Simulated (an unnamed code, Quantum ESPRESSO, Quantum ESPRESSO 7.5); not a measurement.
# honeycomb GaAs, 1 layer in a field-effect set-up

How rigid are the bands of honeycomb GaAs, 1 layer under field-effect doping?

Calculated with Quantum ESPRESSO 7.5; plane-wave DFT, PBE, GBRV ultrasoft pseudopotentials (geometry by the unnamed code with PAW datasets; geometry under PBE).

## (1) Starting point

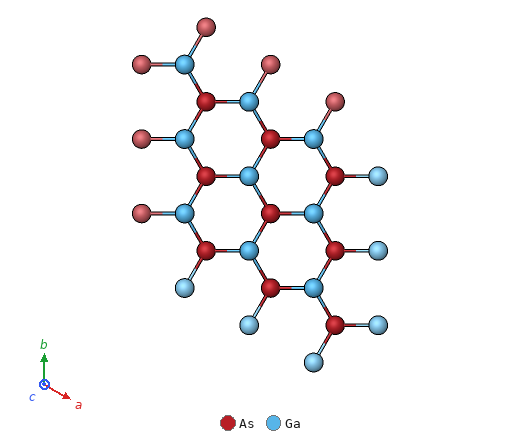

The cell as given, from above (arsenic red, gallium blue). 3×3×1 cells are drawn. Some periodic images of atoms are drawn too.

The cell holds 2 atoms: 1 As and 1 Ga. Cell: a = 4.050 Å, b = 4.050 Å, c = 22.580 Å, α = 90.0°, β = 90.0°, γ = 120.0°. It derives from GaAs. Vacuum lies along c.

This sheet is a model structure: its symmetry is held, and its stability is not tested here.

## (2) Relaxation with the unnamed code

A relaxation in the unnamed code fixes the structure of this slab for the runs on it.

The input, input.yaml:

```yaml
crystal:
  lattice:
    - [4.05, 0.0, 0.0]
    - [-2.025, 3.5074028853, 0.0]
    - [0.0, 0.0, 22.58]
  atoms:
    - { symbol: As, position: [0.6666666667, 0.3333333333, 0.4871567759] }
    - { symbol: Ga, position: [0.3333333333, 0.6666666667, 0.5128432241] }
kpoints:
  mp_grid: { grid: [12, 12, 1] }
hamiltonian:
  xc: pbe
scf:
  occupations: { method: fermi_dirac, width: 0.05 }
  convergence: { dr2_threshold: 1.0e-08 }
efield:
  axis: 3
  dipole_correction: true
  ramp_position: 0.97
  ramp_width: 0.04
relax:
  f_tol: 0.01
  cell: { fix: [c, alpha, beta] }
output:
  write_potential: true
  write_density: true
  volumetric_format: npy
```

Launch:

```bash
dft run input.yaml --threads 4 --pin off --max-ram 8192MiB --backend cpu --events-out ev --progress --plain --runs-dir out
```

Numbers of over 12 decimals in the logs are rounded to 6 here.

Output:

```text
Warning: relax.cell: scf.convergence.dr2_threshold = 1e-8 eV is looser than the 2e-10 eV advised for a relaxation that steers and ends on the stress (1e-10 eV for each atom of the cell: 2). What an SCF threshold leaves in a stress goes as its square root, and in the free energy as the threshold itself, and one threshold admits the most on a small cell: [figures from the program's tests cut] Set scf.convergence.dr2_threshold to 2e-10 eV or tighter. The threshold is an SCF's pass mark: one that does not reach it within its budget of iterations ends unconverged, or closes short of it on a stop that the run arms, and scf.convergence.dr2_threshold's page says what that costs each kind of run
Engine: dft, aarch64-unknown-linux-gnu
Pseudopotentials: kind: paw
Pseudopotential: As, paw, valence charge 15, recommended cutoff 420 eV (normal), As.paw
Pseudopotential: Ga, paw, valence charge 13, recommended cutoff 420 eV (normal), Ga.paw
Functional definition: PBE
  parameter kappa = 0.804
  parameter beta = 0.066725
  exchange = pbe_x(kappa = kappa, mu = beta*pi^2/3)
  correlation = pbe_c(beta = beta)
Crystal: 2 atoms, lattice volume = 320.748 Å³
Basis set: ecut = 420 eV, 6279 PW (Γ), exchange–correlation on 60×60×320 points (8 copies of the dense FFT grid, shifted against one another)
Bands: 18, of which v1, the nominal top of the filled ones, is band 14 counted from 1 (13 counted from 0)
Symmetry: 6 space group operations
Space group: P3m1 (ITA 156), of the structure as read, at distance tolerance 6.8e-5 Å
k-points: 19 of 144 (time reversal used)
Non-local potential: As, projectors of the file, l = 0: 2, l = 1: 2, l = 2: 3, l = 3: 1
Non-local potential: Ga, projectors of the file, l = 0: 2, l = 1: 2, l = 2: 3, l = 3: 1
PAW form: soft (Blöchl's): semilocal exchange-correlation on the pseudo side does not see the compensation charge
PAW one-centre angular grid: As, 590 points (default); XC on 64 Gauss nodes
PAW one-centre angular grid: Ga, 590 points (default); XC on 64 Gauss nodes
Initial density: superposition of atomic densities (neutral atoms: chi_scale 0, normalization atom), corrected by the library's trained network
Initial wavefunctions: pseudopotential atomic-orbital guess
Functional: x = pbe(κ = 0.804, μ = 0.219515), c = pbe(β = 0.066725)
SCF iter   1: F=—  HF=-8639.051869 eV  |F-HF|=—  |Δ(HF+E_count)|=         —  Δρ=1.39e-3  dr2=8.45e-3  ethr=1.77e-3  p=0.038 e·Å  D=2.14e-2 V/Å  ΔV_dip=-0.48 eV  dr2_dipole=1.03e-4  V_vac-E_F(+/−)=4.26/4.74 eV  ⟨swp⟩=6.5  Hψ=1846  notcnv=0
efield: sawtooth ramp at fractional position 0.9700 (set: `efield.ramp_position`, or a place that a band, a saddle search or an elastic batch's reference lends), width 0.0400; the density the first Hamiltonian is built on has a dipole p = 0.038 e·Å; the dipole correction subtracts the counter field D = 2.14e-2 V/Å, which shifts the + side's vacuum level by -0.48 eV against the − side's; the planar-averaged density in the ramp window peaks in size at 4.1e-6 e/Å³
preconditioner: auto → Resta (q_TF=auto, 1.817 Å⁻¹)  ε∞=1.4  [insulator: Δε(μ)=1.071 eV  Ē_g=14.294 eV  σ=0.050 eV  W_gap=1.00  n_scr=30 (ndim 8)  ℏωp=8.8 eV  f_vac=0.791  D(μ)=0.00/eV (n_scr^D=0)  ε∞_Penn≈1.4  vacuum switching on, ρ_ref=1.5e-2 e/Å³]
SCF iter   2: F=—  HF=-8639.051599 eV  |F-HF|=—  |Δ(HF+E_count)|=   2.70e-4  Δρ=6.07e-4  dr2=1.50e-3  ethr=3.02e-5  p=0.048 e·Å  D=2.73e-2 V/Å  ΔV_dip=-0.62 eV  dr2_dipole=9.55e-5  V_vac-E_F(+/−)=4.26/4.87 eV  ⟨swp⟩=2.5  Hψ=649  notcnv=0
SCF iter   3: F=—  HF=-8639.052960 eV  |F-HF|=—  |Δ(HF+E_count)|=   1.36e-3  Δρ=3.11e-4  dr2=1.48e-3  ethr=5.37e-6  p=0.063 e·Å  D=3.55e-2 V/Å  ΔV_dip=-0.80 eV  dr2_dipole=1.62e-4  V_vac-E_F(+/−)=4.20/5.00 eV  ⟨swp⟩=2.9  Hψ=615  notcnv=0
SCF iter   4: F=—  HF=-8639.052683 eV  |F-HF|=—  |Δ(HF+E_count)|=   2.77e-4  Δρ=1.10e-4  dr2=3.93e-5  ethr=5.30e-6  p=0.058 e·Å  D=3.30e-2 V/Å  ΔV_dip=-0.74 eV  dr2_dipole=2.45e-6  V_vac-E_F(+/−)=4.24/4.98 eV  ⟨swp⟩=2.7  Hψ=515  notcnv=0
SCF iter   5: F=—  HF=-8639.052762 eV  |F-HF|=—  |Δ(HF+E_count)|=   7.97e-5  Δρ=4.82e-5  dr2=8.70e-6  ethr=1.40e-7  p=0.060 e·Å  D=3.37e-2 V/Å  ΔV_dip=-0.76 eV  dr2_dipole=4.69e-7  V_vac-E_F(+/−)=4.23/4.99 eV  ⟨swp⟩=2.2  Hψ=575  notcnv=0
SCF iter   6: F=—  HF=-8639.052777 eV  |F-HF|=—  |Δ(HF+E_count)|=   1.43e-5  Δρ=9.00e-6  dr2=3.30e-7  ethr=3.11e-8  p=0.060 e·Å  D=3.36e-2 V/Å  ΔV_dip=-0.76 eV  dr2_dipole=4.19e-10  V_vac-E_F(+/−)=4.23/4.99 eV  ⟨swp⟩=2.4  Hψ=591  notcnv=0
SCF iter   7: F=—  HF=-8639.052777 eV  |F-HF|=—  |Δ(HF+E_count)|=   3.60e-7  Δρ=2.96e-6  dr2=2.29e-8  ethr=1.18e-9  p=0.060 e·Å  D=3.36e-2 V/Å  ΔV_dip=-0.76 eV  dr2_dipole=5.50e-10  V_vac-E_F(+/−)=4.23/4.99 eV  ⟨swp⟩=2.0  Hψ=561  notcnv=0
SCF iter   8: F=-8639.052777 eV  HF=-8639.052777 eV  |F-HF|=3.46e-8  |Δ(HF+E_count)|=   2.49e-7  Δρ=7.11e-7  dr2=2.07e-9  ethr=3.57e-11  p=0.060 e·Å  D=3.36e-2 V/Å  ΔV_dip=-0.76 eV  dr2_dipole=2.80e-12  V_vac-E_F(+/−)=4.23/4.99 eV  ⟨swp⟩=8.7  Hψ=2005  notcnv=0
SCF 1 converged in 8 iterations: F = -8639.052777 eV  dr2 = 2.07e-9
  greatest PAW one-centre occupation: 0.999 electrons in one spin orbital (limit 2), on the As atom at site 0 (counted from 0), in its partial waves of l = 2
relax step   1: F+E_penalty+E_count = -8639.05277723 eV  Δ(F+E_penalty+E_count) = +0.000e0 eV  max|allowed force component| = 1.238e-2 eV/Å  Δτ_max = 0.0000 Å  P = -0.033 GPa  Ω = 320.748 Å³  fix = [c, alpha, beta]  reactions: c -0.004 GPa  (8 SCF iters, accepted)
Crystal: 2 atoms, lattice volume = 320.243 Å³
Initial density: handed on by an earlier stage of this run
Initial wavefunctions: those handed on with the density
iter 1 solved again at ethr=3.27e-8 eV; its pass at ethr=3.10e-3 eV (dr2=9.17e-6 eV) is discarded
SCF iter   1: F=—  HF=-8639.052904 eV  |F-HF|=—  |Δ(HF+E_count)|=         —  Δρ=3.86e-5  dr2=9.80e-6  ethr=3.27e-8  p=0.059 e·Å  D=3.36e-2 V/Å  ΔV_dip=-0.76 eV  dr2_dipole=1.29e-7  V_vac-E_F(+/−)=4.23/4.99 eV  ⟨swp⟩=2.5  Hψ=1990  notcnv=0
efield: sawtooth ramp at fractional position 0.9700 (set: `efield.ramp_position`, or a place that a band, a saddle search or an elastic batch's reference lends), width 0.0400; the density the first Hamiltonian is built on has a dipole p = 0.059 e·Å; the dipole correction subtracts the counter field D = 3.36e-2 V/Å, which shifts the + side's vacuum level by -0.76 eV against the − side's; the planar-averaged density in the ramp window peaks in size at 3.7e-6 e/Å³
preconditioner: auto → Resta (q_TF=auto, 1.818 Å⁻¹)  ε∞=1.4  [insulator: Δε(μ)=1.100 eV  Ē_g=14.378 eV  σ=0.050 eV  W_gap=1.00  n_scr=30 (ndim 8)  ℏωp=8.8 eV  f_vac=0.791  D(μ)=0.00/eV (n_scr^D=0)  ε∞_Penn≈1.4  vacuum switching on, ρ_ref=1.5e-2 e/Å³]
SCF iter   2: F=—  HF=-8639.052905 eV  |F-HF|=—  |Δ(HF+E_count)|=   1.09e-6  Δρ=1.69e-5  dr2=2.64e-6  ethr=3.27e-8  p=0.060 e·Å  D=3.37e-2 V/Å  ΔV_dip=-0.76 eV  dr2_dipole=2.94e-7  V_vac-E_F(+/−)=4.23/4.99 eV  ⟨swp⟩=2.1  Hψ=431  notcnv=0
SCF iter   3: F=—  HF=-8639.052905 eV  |F-HF|=—  |Δ(HF+E_count)|=   3.81e-7  Δρ=1.00e-5  dr2=1.08e-6  ethr=9.44e-9  p=0.059 e·Å  D=3.36e-2 V/Å  ΔV_dip=-0.76 eV  dr2_dipole=1.12e-7  V_vac-E_F(+/−)=4.23/4.99 eV  ⟨swp⟩=3.0  Hψ=623  notcnv=0
SCF iter   4: F=—  HF=-8639.052905 eV  |F-HF|=—  |Δ(HF+E_count)|=   1.90e-7  Δρ=3.24e-6  dr2=2.75e-8  ethr=3.87e-9  p=0.060 e·Å  D=3.36e-2 V/Å  ΔV_dip=-0.76 eV  dr2_dipole=2.57e-14  V_vac-E_F(+/−)=4.23/4.99 eV  ⟨swp⟩=2.0  Hψ=379  notcnv=0
SCF iter   5: F=-8639.052905 eV  HF=-8639.052905 eV  |F-HF|=2.66e-9  |Δ(HF+E_count)|=   1.28e-8  Δρ=1.09e-6  dr2=2.77e-9  ethr=3.57e-11  p=0.060 e·Å  D=3.36e-2 V/Å  ΔV_dip=-0.76 eV  dr2_dipole=3.81e-11  V_vac-E_F(+/−)=4.23/4.99 eV  ⟨swp⟩=8.1  Hψ=1974  notcnv=0
SCF 2 converged in 5 iterations: F = -8639.052905 eV  dr2 = 2.77e-9
relax step   2: F+E_penalty+E_count = -8639.05290470 eV  Δ(F+E_penalty+E_count) = -1.275e-4 eV  max|allowed force component| = 6.689e-3 eV/Å  Δτ_max = 0.0003 Å  P = -0.015 GPa  Ω = 320.243 Å³  energy of the carried Pulay correction = +1.458e-5 eV  fix = [c, alpha, beta]  reactions: c -0.002 GPa  (5 SCF iters, accepted)
Initial wavefunctions: pseudopotential atomic-orbital guess (no wavefunctions were taken with the density)
iter 1 solved again at ethr=2.47e-7 eV; its pass at ethr=3.10e-3 eV (dr2=6.92e-5 eV) is discarded
SCF iter   1: F=—  HF=-8639.052881 eV  |F-HF|=—  |Δ(HF+E_count)|=         —  Δρ=1.02e-6  dr2=2.95e-9  ethr=2.47e-7  p=0.060 e·Å  D=3.36e-2 V/Å  ΔV_dip=-0.76 eV  dr2_dipole=6.97e-11  V_vac-E_F(+/−)=4.23/4.99 eV  ⟨swp⟩=3.3  Hψ=2812  notcnv=0
efield: sawtooth ramp at fractional position 0.9700 (set: `efield.ramp_position`, or a place that a band, a saddle search or an elastic batch's reference lends), width 0.0400; the density the first Hamiltonian is built on has a dipole p = 0.060 e·Å; the dipole correction subtracts the counter field D = 3.36e-2 V/Å, which shifts the + side's vacuum level by -0.76 eV against the − side's; the planar-averaged density in the ramp window peaks in size at 3.7e-6 e/Å³
eigensolver tolerance schedule: the retry pair's looser diagonalisation over-reported the residual by 23480.47 of it (diagonalisation noise at an unbounded share of the residual, at the tolerance the schedule requests for it); recorded, not acted on — ethr = c·dr2/N_el stays at c = 1.0e-1
preconditioner: auto → Resta (q_TF=auto, 1.818 Å⁻¹)  ε∞=1.4  [insulator: Δε(μ)=1.101 eV  Ē_g=14.376 eV  σ=0.050 eV  W_gap=1.00  n_scr=30 (ndim 8)  ℏωp=8.8 eV  f_vac=0.791  D(μ)=0.00/eV (n_scr^D=0)  ε∞_Penn≈1.4  vacuum switching on, ρ_ref=1.5e-2 e/Å³]
SCF iter   2: F=—  HF=-8639.052891 eV  |F-HF|=—  |Δ(HF+E_count)|=   9.52e-6  Δρ=6.87e-7  dr2=1.34e-9  ethr=1.05e-11  p=0.060 e·Å  D=3.36e-2 V/Å  ΔV_dip=-0.76 eV  dr2_dipole=3.45e-11  V_vac-E_F(+/−)=4.23/4.99 eV  ⟨swp⟩=13.5  Hψ=2637  notcnv=0
SCF iter   3: F=-8639.052891 eV  HF=-8639.052891 eV  |F-HF|=2.49e-10  |Δ(HF+E_count)|=  9.88e-10  Δρ=3.14e-7  dr2=4.82e-10  ethr=4.79e-12  p=0.060 e·Å  D=3.36e-2 V/Å  ΔV_dip=-0.76 eV  dr2_dipole=3.58e-11  V_vac-E_F(+/−)=4.23/4.99 eV  ⟨swp⟩=5.0  Hψ=1800  notcnv=0
SCF 3 converged in 3 iterations: F = -8639.052891 eV  dr2 = 4.82e-10
relax step   3: F+E_penalty+E_count = -8639.05289073 eV  Δ(F+E_penalty+E_count) = +1.397e-5 eV  max|allowed force component| = 6.695e-3 eV/Å  Δτ_max = 0.0000 Å  P = -0.015 GPa  Ω = 320.243 Å³  fix = [c, alpha, beta]  reactions: c -0.002 GPa  stress off target by 2.14e-2 GPa on what of the cell is left free  SCF on the basis re-selected at this cell (its energy is not comparable with the rows above)  (3 SCF iters)
basis re-selected at this cell: Δ(F+E_penalty+E_count) = +1.397e-5 eV, ΔP = -0.000 GPa vs the last step (what re-selecting the basis moved, of the pressure what is left beyond the Pulay correction that the steps carried, after the strain that the cell walked since its last selection, with what the two solves' SCF thresholds leave and, on support functions, any second-order correction that the steps lacked; it is no m [...]
SCF converged after 3 iterations
Free energy (F): -8639.052891 eV
Harris-Foulkes:  -8639.052891 eV  (|F-HF|=2.49e-10)
Internal energy: -8639.052890 eV  (E = F + TS)
E sigma→0 (E₀):  -8639.052890 eV
Entropy (-TS):   -0.000001 eV (-0.000 meV/atom)
Fermi energy:    -2.803868 eV
Dipole field:    D = 0.033630 V/Å  (p = 0.059518 e·Å, saw-weighted, corrected)
Work function:   Φ+ = 4.2274 eV   Φ− = 4.9868 eV
Levels:          The Fermi level and band energies are counted from a zero that moves with the ramp; work functions are not
--- Per-component energies (eV) ---
  E_band       = -617.928307
  E_kinetic    = 216.764016
  E_local      = -19495.618075  (includes V_loc(G=0)·N_el)
  E_nonlocal   = -246.960301
  E_hartree    = 9610.149359
  E_xc         = -147.083600
  E_vxc        = -135.383070  (∫ρ·V_xc dr)
  E_paw        = -3822.628898  (= ΣΔE_a)
  E_vpaw       = -176.838089  (= ΣTr[D̂ρ^β])
  E_aug_tail   = -0.000119  (compensation charges beyond the density's cutoff)
  E_efield     = 0.001001  (sawtooth field / dipole correction)
  E_vefield    = -0.191135  (∫n·V_field dr)
  E_ewald      = 5246.323727
  E_smearing   = -0.000001  (= −TS)
  E_closure    = -0.000000  (closes the sum)
  Σ components = -8639.052891   (vs F -8639.052891, Δ=0.00e0)
--- Forces (eV/Å), atoms counted from 1 ---
  atom   1  As    -0.00000000     0.00000000     0.00669382
  atom   2  Ga     0.00000000    -0.00000000    -0.00669542
  max |Σ_I F_I| component: 1.60e-6 eV/Å
--- Stress (GPa, compression-positive) ---
       -0.021402       0.000000      -0.000000
        0.000000      -0.021402       0.000000
        0.000000       0.000000      -0.001952
  P = ⅓ Tr σ = -0.0149 GPa (-0.149 kbar)
--- Band table (eV; the first three rows and the last of 19) ---
  k-point 0: bands = [... 10 lower, -14.4703, -5.8550, -3.5142, -3.5142, -2.2813, 0.0268, 1.5466, 1.6282]
  k-point 1: bands = [... 10 lower, -14.4061, -5.8965, -4.2473, -3.6470, -1.5606, 0.1046, 1.4928, 1.6330]
  k-point 2: bands = [... 10 lower, -14.2179, -6.3232, -4.8669, -3.9650, -0.8958, 0.2263, 1.5648, 1.8893]
  k-point 18: bands = [... 10 lower, -12.8151, -9.2941, -6.5063, -3.3819, -1.5616, 2.0688, 3.0750, 3.7601]
--- Relaxed structure (2 steps of the walk, 2 accepted, 1 SCFs on fresh bases) ---
  F+E_penalty+E_count = -8639.05289073 eV   max|allowed force component| = 6.695e-3 eV/Å   (the final SCF, on the basis selected at the relaxed cell)
  cell:  # Å, volume = 320.2434 Å³
    - [4.046810, 0, 0]
    - [-2.023405, 3.504640, 0]
    - [0, 0, 22.58]
  atoms:
    - { symbol: As, position: [0.666667, 0.333333, 0.487169] }
    - { symbol: Ga, position: [0.333333, 0.666667, 0.512831] }
```

The job ended after 7 s (4 threads of Arm Neoverse V2, shared host; peak memory 0.61 GiB).

Little changed from the start: no atom moved by 0.005 Å and no cell edge by 0.1 %.

Read from the output:

| Property | Result |
| --- | --- |
| free energy | -8639.0529 eV |
| Fermi energy | -2.804 eV |
| gap by band count | 1.101 eV |
| symmetry operations | 6 |
| dipole along the normal | 0.05952 e·Å |
| vacuum level at the upper face over a Fermi level inside the gap | 4.227 eV |
| vacuum level at the lower face over a Fermi level inside the gap | 4.987 eV |

[end of part 1 of 7]

[Logs are printed without paths, hosts, clocks, repeated set-up lines and the standing remarks that a program may print on its own settings, such as how far it seeks lower states.]

[Hosts, paths, dates, database ids (printed as entryN), source tags and the programs' standing remarks are cut or masked in the printed files.]

[Maps of the electrostatic potential energy from the unnamed code leave out the sawtooth potential of an applied field or a dipole correction, so their vacuum need not be flat; planar profiles and work functions include it.]
